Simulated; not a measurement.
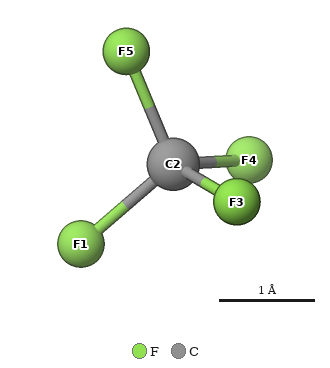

*The input geometry (ball-and-stick view, seen at a tilt; atoms are numbered from 1 in the order of the input).*

Bond lengths as drawn: C–F 1.31 Å.

Geometry relaxation, with input and output: CF4 (charge +1)

System: CF4, charge +1, multiplicity 2.
Method: BHLYP/def2-SV(P), UKS, dispersion D3(BJ).

The geometry was optimised with BHLYP-D3(BJ)/def2-SV(P). Figures and captions count atoms from 1; the log counts them from 0 in places.

### The input
```yaml
crystal:
  periodic: [false, false, false]
  atoms:
    - symbol: F
      position_ang: [-0.878065, 0.088686, 0.908876]
    - symbol: C
      position_ang: [0.007938, 0.017446, -0.047537]
    - symbol: F
      position_ang: [1.113525, -0.495752, 0.420631]
    - symbol: F
      position_ang: [-0.449479, -0.738070, -1.009202]
    - symbol: F
      position_ang: [0.245831, 1.214913, -0.510486]
basis:
  gaussian:
    orbitals: def2-SV_P_.json
total_charge: 1
magnetization:
  spin_polarized: true
  initial_magnetization: 1
hamiltonian:
  xc: {name: BHLYP}
  dispersion: d3bj
relax: {}
```

Run on 1 thread of Arm Neoverse V1, 24 GiB of memory available, shared host.

Command:
```bash
dft run run.yaml --threads 1 --pin off --max-ram 2610MiB --events-out events.jsonl --progress --plain --runs-dir runs
```

### The program's output
```
The last accepted step is kept in runs//last_step.txt (removed where the run ends without a failure and the disk answers)
Functional definition: BHLYP
  name "BHLYP"
  parameter a = 0.5
  exchange = (1 - a)*b88_x + a*exact_x
  correlation = lyp_c
729 factors; integrals over basis functions are off by at most 2.3e-4 eV
mean field evaluation 1: about -11870.7764 eV, gradient 3.5e1 eV
mean field evaluation 2: about -11870.5147 eV, gradient 3.8e1 eV
mean field evaluation 4: about -11874.4884 eV, gradient 1.6e0 eV
mean field evaluation 8: about -11874.5942 eV, gradient 4.5e-1 eV
mean field evaluation 16: about -11874.6180 eV, gradient 2.3e-1 eV
mean field evaluation 32: about -11874.6300 eV, gradient 9.1e-4 eV
mean field evaluation 64: about -11874.6287 eV, gradient 1.4e-6 eV
mean field evaluation 96: about -11874.6287 eV, gradient 2.2e-4 eV
mean field evaluation 128: about -11874.6286 eV, gradient 2.1e-4 eV
mean field evaluation 160: about -11874.5693 eV, gradient 4.1e-1 eV
mean field -11874.62998202 eV, -436.3846029260 hartree, gradient 5.8e-8 eV, S^2 0.762153; 6 other end points of the search recorded, 0 dependent functions left out
the calculation of the forces begins
reference -11874.63004927 eV, -436.3846053975 hartree; 21, 20 occupied and 49, 50 virtual orbitals, 729 factors
relax step   1: F+E_penalty+E_count = -11874.69161500 eV  Δ(F+E_penalty+E_count) = +0.000e0 eV  max|allowed force component| = 3.980e0 eV/Å  Δτ_max = 0.0000 Å  (1142 SCF iters, accepted)
these checks for a lower state are left out or cut short: starts, cluster_reference, orbital_swaps, neighbouring_geometries, increment
729 factors; integrals over basis functions are off by at most 2.2e-4 eV
mean field evaluation 192: about -11874.7645 eV, gradient 7.2e-1 eV
mean field -11874.77619199 eV, -436.3899760433 hartree, gradient 8.1e-7 eV, S^2 0.762017; 1 other end points of the search recorded, 0 dependent functions left out
[... from here on the field's lines of each further geometry are left out, up to the last ...]
relax step   2: F+E_penalty+E_count = -11874.83785449 eV  Δ(F+E_penalty+E_count) = -1.462e-1 eV  max|allowed force component| = 2.262e0 eV/Å  Δτ_max = 0.0338 Å  (152 SCF iters, accepted)
relax step   3: F+E_penalty+E_count = -11874.89056324 eV  Δ(F+E_penalty+E_count) = -5.271e-2 eV  max|allowed force component| = 8.250e-1 eV/Å  Δτ_max = 0.0371 Å  (155 SCF iters, accepted)
relax step   4: F+E_penalty+E_count = -11874.91367006 eV  Δ(F+E_penalty+E_count) = -2.311e-2 eV  max|allowed force component| = 1.745e0 eV/Å  Δτ_max = 0.0142 Å  (168 SCF iters, accepted)
relax step   5: F+E_penalty+E_count = -11875.17072287 eV  Δ(F+E_penalty+E_count) = -2.571e-1 eV  max|allowed force component| = 2.954e0 eV/Å  Δτ_max = 0.0406 Å  (83 SCF iters, accepted)
relax step   6: F+E_penalty+E_count = -11875.61516292 eV  Δ(F+E_penalty+E_count) = -4.444e-1 eV  max|allowed force component| = 5.918e0 eV/Å  Δτ_max = 0.1574 Å  (76 SCF iters, accepted)
relax step   7: F+E_penalty+E_count = -11876.08022613 eV  Δ(F+E_penalty+E_count) = -4.651e-1 eV  max|allowed force component| = 3.829e0 eV/Å  Δτ_max = 0.1115 Å  (71 SCF iters, accepted)
relax step   8: F+E_penalty+E_count = -11876.52764862 eV  Δ(F+E_penalty+E_count) = -4.474e-1 eV  max|allowed force component| = 1.406e0 eV/Å  Δτ_max = 0.1950 Å  (138 SCF iters, accepted)
relax step   9: F+E_penalty+E_count = -11876.67004081 eV  Δ(F+E_penalty+E_count) = -1.424e-1 eV  max|allowed force component| = 4.051e0 eV/Å  Δτ_max = 0.1937 Å  (177 SCF iters, accepted)
relax step  10: F+E_penalty+E_count = -11876.75100672 eV  Δ(F+E_penalty+E_count) = -8.097e-2 eV  max|allowed force component| = 1.374e0 eV/Å  Δτ_max = 0.1972 Å  (198 SCF iters, accepted)
relax step  11: F+E_penalty+E_count = -11876.64108198 eV  Δ(F+E_penalty+E_count) = +1.099e-1 eV  max|allowed force component| = 2.647e0 eV/Å  Δτ_max = 0.1955 Å  (141 SCF iters, rejected (line search))
relax step  12: F+E_penalty+E_count = -11876.85000814 eV  Δ(F+E_penalty+E_count) = -9.900e-2 eV  max|allowed force component| = 4.553e-1 eV/Å  Δτ_max = 0.0929 Å  (145 SCF iters, accepted)
relax step  13: F+E_penalty+E_count = -11876.87124161 eV  Δ(F+E_penalty+E_count) = -2.123e-2 eV  max|allowed force component| = 4.868e-2 eV/Å  Δτ_max = 0.0986 Å  (209 SCF iters, accepted)
relax step  14: F+E_penalty+E_count = -11876.87158942 eV  Δ(F+E_penalty+E_count) = -3.478e-4 eV  max|allowed force component| = 2.046e-2 eV/Å  Δτ_max = 0.0212 Å  (166 SCF iters, accepted)
relax step  15: F+E_penalty+E_count = -11876.87157459 eV  Δ(F+E_penalty+E_count) = +1.483e-5 eV  max|allowed force component| = 2.948e-2 eV/Å  Δτ_max = 0.0093 Å  (143 SCF iters, rejected (line search))
the calculation of the forces begins
reference -11876.80591019 eV, -436.4645668114 hartree; 21, 20 occupied and 49, 50 virtual orbitals, 729 factors
relax step  16: F+E_penalty+E_count = -11876.87161587 eV  Δ(F+E_penalty+E_count) = -2.645e-5 eV  max|allowed force component| = 3.005e-3 eV/Å  Δτ_max = 0.0040 Å  (147 SCF iters, accepted)
729 factors; integrals over basis functions are off by at most 4.8e-4 eV
mean field evaluation 512: about -11876.8057 eV, gradient 2.5e-2 eV
mean field evaluation 544: about -11876.8057 eV, gradient 5.8e-4 eV
```

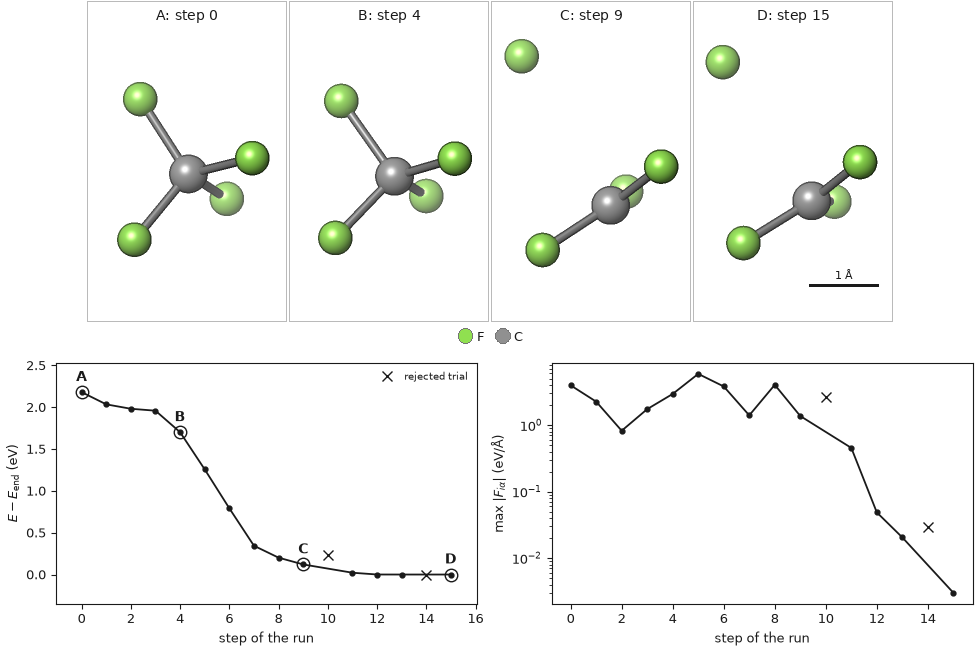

*Frames of the relaxation (ball-and-stick view, seen at a tilt) above the curves, on which the letters mark them (the first geometry is step 0 here and step 1 in the log).*

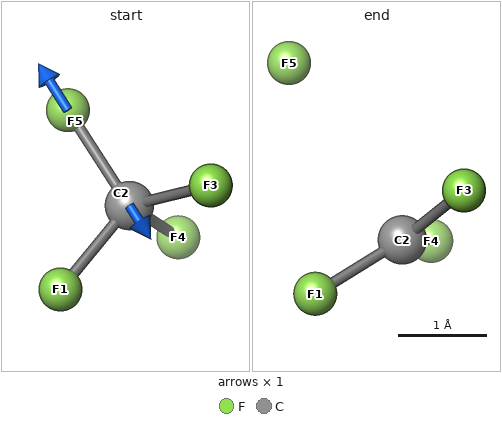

*Before (left) and after (right) the relaxation, at one scale (ball-and-stick view, seen at a tilt). The blue arrows give the displacements, at true length.*

The largest move after the best rigid fit is that of F5, 0.64 Å. Largest moves by element: F 0.64 Å, C 0.47 Å. Among the contacts that change: C2–F5 1.306 → 2.418 Å, C2–F3 1.306 → 1.219 Å. Bonds break: C2–F5 (1.31 → 2.42 Å). Among the angles that change: F1–C2–F3 109.5° → 120.0°. The energy falls by 2.180 eV in 15 geometry steps. The largest force component goes from 4 to 0.003 eV/Å. The line search rejected the trial steps at points 10, 14 (counted from 0) and went back. (Atoms are counted from 1 in the order of the input.)

```
mean field -11876.80584166 eV, -436.4645642930 hartree, gradient 1.5e-10 eV, S^2 0.751768; 5 other end points of the search recorded, 0 dependent functions left out
the calculation of the forces begins
reference -11876.80591019 eV, -436.4645668114 hartree; 21, 20 occupied and 49, 50 virtual orbitals, 729 factors
Total energy: -11876.87168440 eV, -436.4669839689 hartree
Atom 0 at    -0.867570     0.053084     0.938947 Å, force    -0.000052     0.000067    -0.001621 eV/Å
Atom 1 at    -0.070133    -0.405216     0.138546 Å, force     0.001487    -0.000703     0.003005 eV/Å
Atom 2 at     1.104053    -0.520642     0.446410 Å, force    -0.000884     0.000252    -0.001037 eV/Å
Atom 3 at    -0.459743    -0.817518    -0.941205 Å, force    -0.000447     0.000452    -0.000419 eV/Å
Atom 4 at     0.333143     1.777516    -0.820415 Å, force    -0.000103    -0.000068     0.000073 eV/Å
Dipole moment:    -0.063054    -0.341922     0.152297 e Å
```

### Trajectory as extended XYZ (Å, eV, eV/Å), 16 frames, from step=1 to step=16
```
5
Properties=species:S:1:pos:R:3:forces:R:3 step=1 energy=-11874.69161
F    -0.8781    0.0887    0.9089   -0.7102   0.3810  -0.4943
C     0.0079    0.0174   -0.0475    3.9796  -1.8563   1.6899
F     1.1135   -0.4958    0.4206   -1.6227   0.7542  -0.6871
F    -0.4495   -0.7381   -1.0092   -0.7727   0.5009  -0.2178
F     0.2458    1.2149   -0.5105   -0.8739   0.2202  -0.2907
5
Properties=species:S:1:pos:R:3:forces:R:3 step=2 energy=-11874.83785
F    -0.8843    0.0953    0.8920   -0.3945   0.1990  -0.1958
C     0.0365    0.0041   -0.0354    2.2623  -1.0867   0.9780
F     1.1204   -0.4989    0.4236   -1.0434   0.4875  -0.4433
F    -0.4603   -0.7227   -1.0056   -0.4032   0.2140  -0.1631
F     0.2275    1.2094   -0.5122   -0.4212   0.1862  -0.1758
5
Properties=species:S:1:pos:R:3:forces:R:3 step=3 energy=-11874.89056
F    -0.8894    0.1004    0.8819    0.1480   0.1323  -0.1424
C     0.0674   -0.0113   -0.0217   -0.8250  -0.2230   0.0072
F     1.1149   -0.4965    0.4213    0.6748  -0.2534   0.2507
F    -0.4679   -0.7127   -1.0049    0.0909   0.2072  -0.0076
F     0.2149    1.2074   -0.5143   -0.0886   0.1370  -0.1080
5
Properties=species:S:1:pos:R:3:forces:R:3 step=4 energy=-11874.91367
F    -0.8892    0.1065    0.8787    0.8336   0.2189  -0.2940
C     0.0651   -0.0175   -0.0184   -1.5556  -1.7447   1.6469
F     1.1263   -0.5030    0.4268    0.0494   0.2154  -0.2000
F    -0.4681   -0.7051   -1.0078    0.5367   0.4855  -0.3929
F     0.2055    1.2063   -0.5170    0.1358   0.8248  -0.7600
5
Properties=species:S:1:pos:R:3:forces:R:3 step=5 energy=-11875.17072
F    -0.8745    0.1150    0.8923    0.9767  -0.2495  -0.3576
C     0.0493   -0.0440    0.0079   -2.8240  -2.2244   2.9539
F     1.1186   -0.5038    0.4284    0.7283   0.0510  -0.0981
F    -0.4492   -0.6855   -1.0277    0.6584   1.0325  -0.5844
F     0.1956    1.2055   -0.5385    0.4606   1.3903  -1.9138
5
Properties=species:S:1:pos:R:3:forces:R:3 step=6 energy=-11875.61516
F    -0.8456    0.0972    0.9041   -3.8032   0.8648   4.1664
C    -0.0239   -0.1352    0.1133    2.5085  -3.5757  -5.9183
F     1.1135   -0.4883    0.4222    0.5390  -0.1794   0.8195
F    -0.4203   -0.6339   -1.0534    0.3887   0.8476   2.0385
F     0.2160    1.2473   -0.6239    0.3671   2.0427  -1.1061
5
Properties=species:S:1:pos:R:3:forces:R:3 step=7 energy=-11876.08023
F    -0.8815    0.0755    0.9507   -0.6727   0.2786   1.1996
C    -0.0382   -0.1973    0.1401    1.1517  -2.5344  -3.8287
F     1.1249   -0.5099    0.4223   -0.6557   0.3312   0.8913
F    -0.3952   -0.5960   -1.0392   -0.1904   0.0217   2.0950
F     0.2297    1.3149   -0.7116    0.3671   1.9029  -0.3573
5
Properties=species:S:1:pos:R:3:forces:R:3 step=8 energy=-11876.52765
F    -0.8988    0.0459    0.9825    0.5354  -0.2718  -0.1059
C    -0.0680   -0.3123    0.1624    1.2882  -0.3794  -0.4381
F     1.1156   -0.5319    0.4253   -0.7099   0.2523   1.1698
F    -0.3730   -0.5863   -0.9858   -1.4062  -0.9388  -0.4935
F     0.2640    1.4719   -0.8221    0.2925   1.3377  -0.1323
5
Properties=species:S:1:pos:R:3:forces:R:3 step=9 energy=-11876.67004
F    -0.8897    0.0090    0.9880    1.0382  -0.0322  -0.8885
C    -0.0539   -0.3466    0.1383   -0.4166   0.3604   4.0506
F     1.0893   -0.5767    0.4631    0.9738   0.3350   0.7223
F    -0.3945   -0.6513   -0.9404   -1.7075  -1.0344  -3.9345
F     0.2886    1.6527   -0.8868    0.1120   0.3712   0.0501
5
Properties=species:S:1:pos:R:3:forces:R:3 step=10 energy=-11876.75101
F    -0.8999   -0.0230    1.0277    0.9454  -0.8248  -0.7312
C    -0.0787   -0.4518    0.2113   -0.1672   1.3736  -0.5077
F     1.0967   -0.6041    0.4875   -0.1022  -0.1747   0.8408
F    -0.3908   -0.6391   -0.9548   -0.7124  -0.4421   0.3052
F     0.3126    1.8052   -1.0095    0.0364   0.0679   0.0929
5
Properties=species:S:1:pos:R:3:forces:R:3 step=11 energy=-11876.64108 accepted=F
F    -0.8625    0.0135    0.9627   -0.0014   0.7738   0.1699
C    -0.0229   -0.3156    0.1487   -2.2408  -2.5863  -2.6470
F     1.0982   -0.5917    0.5054    0.7568   0.4873  -0.1944
F    -0.4460   -0.7066   -0.9960    1.4040   1.2296   2.5734
F     0.2729    1.6875   -0.8586    0.0815   0.0957   0.0981
5
Properties=species:S:1:pos:R:3:forces:R:3 step=12 energy=-11876.85001
F    -0.8840   -0.0074    0.9907    0.3765  -0.2243  -0.2774
C    -0.0713   -0.4236    0.1736   -0.2031   0.4553   0.0498
F     1.0989   -0.5626    0.4783    0.0263  -0.0134   0.2186
F    -0.4336   -0.7214   -0.9496   -0.2083  -0.2030  -0.0723
F     0.3298    1.8022   -0.9306    0.0086  -0.0146   0.0813
5
Properties=species:S:1:pos:R:3:forces:R:3 step=13 energy=-11876.87124
F    -0.8687    0.0451    0.9441   -0.0068   0.0105  -0.0084
C    -0.0710   -0.4091    0.1416    0.0102   0.0280   0.0487
F     1.1028   -0.5244    0.4501    0.0166   0.0021  -0.0089
F    -0.4592   -0.8140   -0.9405   -0.0158  -0.0183  -0.0470
F     0.3359    1.7896   -0.8330   -0.0042  -0.0222   0.0156
5
Properties=species:S:1:pos:R:3:forces:R:3 step=14 energy=-11876.87159
F    -0.8670    0.0559    0.9369    0.0010  -0.0060  -0.0047
C    -0.0701   -0.4050    0.1374    0.0023   0.0068   0.0205
F     1.1043   -0.5194    0.4451   -0.0019  -0.0034  -0.0029
F    -0.4604   -0.8209   -0.9406   -0.0017  -0.0002  -0.0083
F     0.3330    1.7767   -0.8165    0.0003   0.0027  -0.0045
5
Properties=species:S:1:pos:R:3:forces:R:3 step=15 energy=-11876.87157 accepted=F
F    -0.8682    0.0498    0.9414   -0.0052   0.0084   0.0076
C    -0.0700   -0.4046    0.1398   -0.0014  -0.0130  -0.0295
F     1.1039   -0.5215    0.4479    0.0036   0.0024   0.0033
F    -0.4587   -0.8120   -0.9424    0.0027   0.0002   0.0148
F     0.3328    1.7755   -0.8244    0.0004   0.0020   0.0038
5
Properties=species:S:1:pos:R:3:forces:R:3 step=16 energy=-11876.87162
F    -0.8676    0.0531    0.9389   -0.0001   0.0001  -0.0016
C    -0.0701   -0.4052    0.1385    0.0015  -0.0007   0.0030
F     1.1041   -0.5206    0.4464   -0.0009   0.0003  -0.0010
F    -0.4597   -0.8175   -0.9412   -0.0004   0.0005  -0.0004
F     0.3331    1.7775   -0.8204   -0.0001  -0.0001   0.0001
```

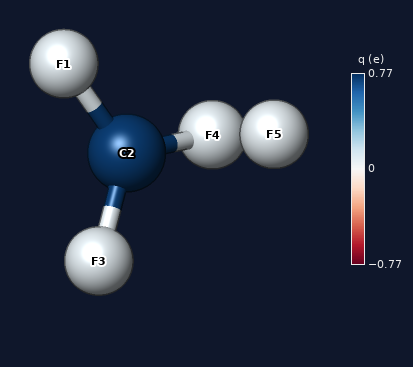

*Mulliken charges, as the colour of each atom (ball-and-stick view, seen at a tilt; atoms are numbered from 1 in the order of the input).*

By element: F +0.06 to +0.07 and C +0.73 e.

### Summary

| quantity | value |
| --- | --- |
| outcome | converged |
| total energy | −436.466984 hartree |
| SCF energy | −436.464567 hartree |
| dispersion energy | −0.002417 hartree |
| basis functions | 70 |
| largest force | 0.003 eV/Å |
| ⟨S²⟩ | 0.752 |
| SCF solution under orbital rotations | stable |
| wall time | 4.8 min |
| peak memory | 0.22 GiB |
